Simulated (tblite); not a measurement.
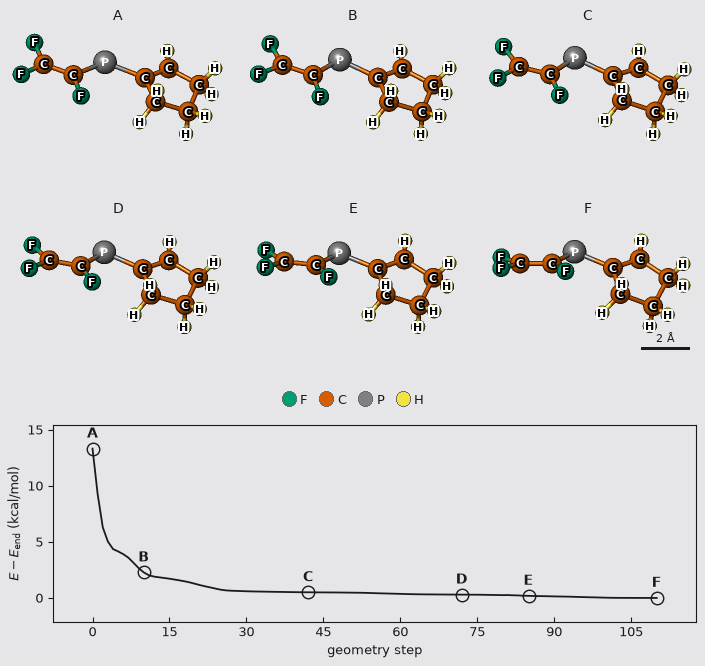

Frames of a relaxation of C₇H₇F₃P (charge −1), marked on the history of the run. Style: ball-and-stick. Shown from a free direction.

All numbers below come from GFN2-xTB geometry optimisation, gas phase (tblite 0.8.0). 

Q: Describe the path.

A: An F atom moves most after the best rigid fit: 0.98 Å. By element the largest moves are F 0.98 Å, C 0.42 Å, H 0.41 Å, P 0.36 Å. Near-neighbour distances that change, for instance: C–P 1.839 → 1.776 Å, C–F 1.340 → 1.370 Å, C–C 1.488 → 1.511 Å, C–P 1.805 → 1.787 Å. Bond angles that change, for instance: C–P–C 121.1° → 101.8°, F–C–F 117.9° → 109.0°, F–C–C 119.9° → 126.1°. After 110 geometry steps the energy has fallen by 13.3 kcal/mol. From step 0 to 10: a C atom moves most (0.21 Å), energy −11.0 kcal/mol. From step 10 to 42: an F atom moves most (0.29 Å), energy −1.77 kcal/mol. From step 42 to 72: an F atom moves most (0.33 Å), energy −0.21 kcal/mol. From step 72 to 85: an F atom moves most (0.23 Å), energy −0.11 kcal/mol. From step 85 to 110: an F atom moves most (0.30 Å), energy −0.19 kcal/mol.

```csv
step,"E − E(0), kcal/mol"
0,0.00
1,-4.06
2,-7.02
3,-8.29
4,-8.96
5,-9.17
6,-9.41
7,-9.72
8,-10.19
9,-10.65
10,-11.04
15,-11.60
21,-12.17
26,-12.64
31,-12.73
36,-12.77
42,-12.81
47,-12.82
52,-12.85
57,-12.91
63,-12.98
68,-13.00
73,-13.02
78,-13.05
84,-13.12
89,-13.16
94,-13.21
99,-13.28
105,-13.31
110,-13.31
```
